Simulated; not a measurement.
**Single-point calculation, with input and output: NaCl**

The run: single-point calculation of NaCl (F-43m, 2 atoms in the cell). Method and program: DFT, PBEsol, plane waves, PAW, no spin polarisation.

The structure was built on a prototype by a generator. The geometry comes from this level: r2SCAN. It belongs to a series of runs on one base structure; here: hamiltonian.xc = pbesol. Figures and captions count atoms from 1; the log counts them from 0 in places.

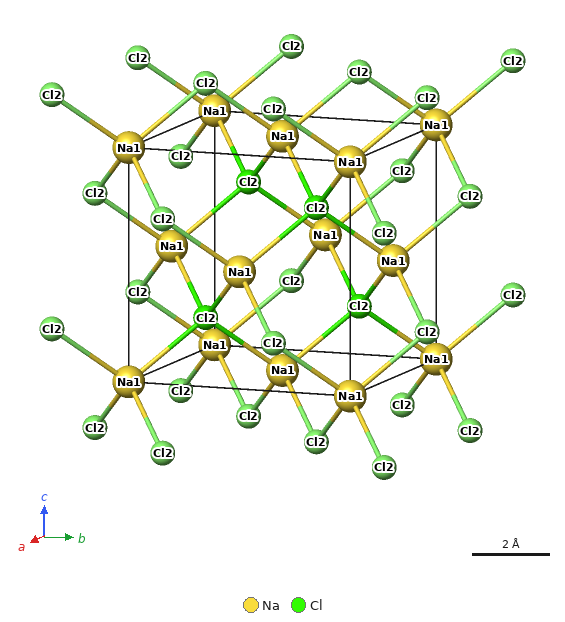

Figure 1. The structure as given in the input (ball-and-stick view of the cell 4 times as large as that of the calculation, set on its symmetry axes, seen slightly off an axis; neighbours outside the cell are drawn fainter; atoms are numbered from 1 in the order of the input). An atom can appear more than once, as a periodic image. Near neighbours in the periodic cell (some may lie outside the picture): Na has 4 Cl at 2.67 Å; Cl has 4 Na at 2.67 Å.

### The input
```yaml
crystal:
  lattice:
    - [0.0, 3.0872727775, 3.0872727775]
    - [3.0872727775, 0.0, 3.0872727775]
    - [3.0872727775, 3.0872727775, 0.0]
  atoms:
    - { symbol: Na, position: [0.0, 0.0, 0.0] }
    - { symbol: Cl, position: [0.25, 0.25, 0.25] }
kpoints:
  mp_grid: { grid: [6, 6, 6] }
hamiltonian:
  xc: pbesol
scf:
  occupations: { method: fixed }
  n_extra_bands: 4
output:
  forces: true
  stress: true
  eigenvalues: true
```

Hardware: 4 threads of Arm Neoverse V1, 112 GiB of memory available, shared host.

Run as:
```bash
dft run input.yaml --threads 4 --pin off --max-ram 3686MiB --backend cpu --events-out ev --progress --plain --runs-dir out
```

### Output
```
scf.n_extra_bands = 4 over 8 filled bands (N_el = 16.0): the run solves 12 bands
Engine: dft, aarch64-unknown-linux-gnu
Pseudopotentials: kind: paw
Pseudopotential: Na, paw, valence charge 9, recommended cutoff 420 eV (normal), Na.paw
Pseudopotential: Cl, paw, valence charge 7, recommended cutoff 420 eV (normal), Cl.paw
Functional definition: PBEsol
  exchange = pbesol_x
  correlation = pbesol_c
Crystal: 2 atoms, lattice volume = 58.851 Å³
Basis set: ecut = 420 eV, 1139 PW (Γ), exchange–correlation on 60×60×60 points (8 copies of the dense FFT grid, shifted against one another)
Bands: 12, of which v1, the nominal top of the filled ones, is band 8 counted from 1 (7 counted from 0)
Symmetry: 24 space group operations
Space group: F-43m (ITA 216), of the structure as read, at distance tolerance 3.9e-5 Å
k-points: 16 of 216 (time reversal used)
Non-local potential: Na, projectors of the file, l = 0: 3, l = 1: 2, l = 2: 1
Non-local potential: Cl, projectors of the file, l = 0: 2, l = 1: 2, l = 2: 2
PAW form: soft (Blöchl's): semilocal exchange-correlation on the pseudo side does not see the compensation charge
PAW frozen core: Na, regenerated for the run's functional, and the local potential with it (the file was generated under x = pbe(κ = 0.804, μ = 0.2195149727645171), c = pbe(β = 0.06672455060314922))
PAW frozen core: Cl, regenerated for the run's functional, and the local potential with it (the file was generated under x = pbe(κ = 0.804, μ = 0.2195149727645171), c = pbe(β = 0.06672455060314922))
PAW one-centre angular grid: Na, 110 points (default); XC on 64 Gauss nodes
PAW one-centre angular grid: Cl, 110 points (default); XC on 64 Gauss nodes
Initial density: superposition of atomic densities (neutral atoms: chi_scale 0, normalization atom), corrected by the library's trained network
Initial wavefunctions: pseudopotential atomic-orbital guess
Functional: x = pbesol(κ = 0.804, μ = 0.12345679012345678), c = pbesol(β = 0.046)
SCF iter   1: F=—  HF=-2540.095518 eV  |F-HF|=—  |Δ(HF+E_count)|=         —  Δρ=2.42e-3  dr2=3.68e-3  ethr=1.77e-3  ⟨swp⟩=4.8  Hψ=966  notcnv=0  defer=30
preconditioner: auto → none  [insulator: Δε(μ)=4.786 eV  Ē_g=20.108 eV  n_scr=14 (ndim 8)  ℏωp=18.1 eV  f_vac=0.246  ε∞_Penn≈1.8]
SCF iter   2: F=—  HF=-2540.093045 eV  |F-HF|=—  |Δ(HF+E_count)|=   2.47e-3  Δρ=7.77e-4  dr2=2.70e-4  ethr=2.30e-5  ⟨swp⟩=2.6  Hψ=447  notcnv=0  defer=30
SCF iter   3: F=—  HF=-2540.093001 eV  |F-HF|=—  |Δ(HF+E_count)|=   4.41e-5  Δρ=2.27e-4  dr2=1.74e-5  ethr=1.69e-6  ⟨swp⟩=2.0  Hψ=345  notcnv=0  defer=30
SCF iter   4: F=—  HF=-2540.092940 eV  |F-HF|=—  |Δ(HF+E_count)|=   6.03e-5  Δρ=8.92e-5  dr2=6.87e-6  ethr=1.09e-7  ⟨swp⟩=3.0  Hψ=322  notcnv=0  defer=2
SCF iter   5: F=—  HF=-2540.092939 eV  |F-HF|=—  |Δ(HF+E_count)|=   1.50e-6  Δρ=3.18e-5  dr2=5.76e-7  ethr=4.29e-8  ⟨swp⟩=2.0  Hψ=232  notcnv=0  defer=5
SCF iter   6: F=-2540.092939 eV  HF=-2540.092939 eV  |F-HF|=3.30e-8  |Δ(HF+E_count)|=   1.12e-7  Δρ=9.37e-6  dr2=6.87e-8  ethr=6.25e-10  ⟨swp⟩=6.2  Hψ=1014  notcnv=0
SCF 1 converged in 6 iterations: F = -2540.092939 eV  dr2 = 6.87e-8
  greatest PAW one-centre occupation: 0.999 electrons in one spin orbital (limit 2), on the Na atom at site 0 (counted from 0), in its partial waves of l = 0
SCF converged after 6 iterations
Free energy (F): -2540.092939 eV
Harris-Foulkes:  -2540.092939 eV  (|F-HF|=3.30e-8)
Internal energy: -2540.092939 eV  (E = F + TS)
E sigma→0 (E₀):  -2540.092939 eV
Fermi energy:    -1.042409 eV
--- Per-component energies (eV) ---
  E_band       = -262.768189
  E_kinetic    = 282.405019
  E_local      = -1746.973374  (includes V_loc(G=0)·N_el)
  E_nonlocal   = 144.872477
  E_hartree    = 632.361810
  E_xc         = -144.731703
  E_vxc        = -171.460684  (∫ρ·V_xc dr)
  E_paw        = -895.335575  (= ΣΔE_a)
  E_vpaw       = -36.340408  (= ΣTr[D̂ρ^β])
  E_aug_tail   = 0.000066  (compensation charges beyond the density's cutoff)
  E_ewald      = -812.824783
  E_core_change = 0.133126  (= ΣΔE_core)
  E_smearing   = -0.000000  (= −TS)
  E_closure    = -0.000000  (closes the sum)
  Σ components = -2540.092939   (vs F -2540.092939, Δ=0.00e0)
--- Forces (eV/Å), atoms counted from 1 ---
  atom   1  Na     0.00000000    -0.00000000     0.00000000
  atom   2  Cl    -0.00000000     0.00000000    -0.00000000
  max |Σ_I F_I| component: 3.59e-17 eV/Å
--- Stress (GPa, compression-positive) ---
        0.036690       0.000000      -0.000000
        0.000000       0.036690       0.000000
       -0.000000       0.000000       0.036690
  P = ⅓ Tr σ = 0.0367 GPa (0.367 kbar)
--- Band table (eV; the first three rows and the last of 16) ---
  k-point 0: bands = ["-49.4284", "-21.5143", "-21.5143", "-21.5143", "-13.1298", "-1.0424", "-1.0424", "-1.0424", "3.8007", "10.0319", "10.0319", "10.0319"]
  k-point 1: bands = ["-49.4284", "-21.5180", "-21.5147", "-21.5147", "-13.0937", "-1.3689", "-1.0666", "-1.0666", "4.4136", "9.4208", "10.1465", "10.1465"]
  k-point 2: bands = ["-49.4282", "-21.5255", "-21.5155", "-21.5155", "-13.0205", "-1.8953", "-1.1139", "-1.1139", "5.6527", "8.4049", "9.7415", "9.7415"]
  k-point 15: bands = ["-49.4281", "-21.5291", "-21.5196", "-21.5183", "-12.9363", "-1.8687", "-1.5302", "-1.3836", "6.4304", "8.2320", "9.1645", "10.0173"]
```

### Results in brief

```csv
quantity,value
outcome,converged
space group (tolerance 0.01 Å),F-43m (216)
electrons treated,16
free energy,−2540.0929 eV
Fermi energy,−1.042 eV
gap on the k-point mesh,4.84 eV
pressure,0.04 GPa
largest force (length of the vector),under 0.001 eV/Å
wall time,0.53 s (CPU time 1.4 s)
peak memory,0.29 GiB
```

### Notes

Settings chosen away from the usual ones: hamiltonian.xc = pbesol.
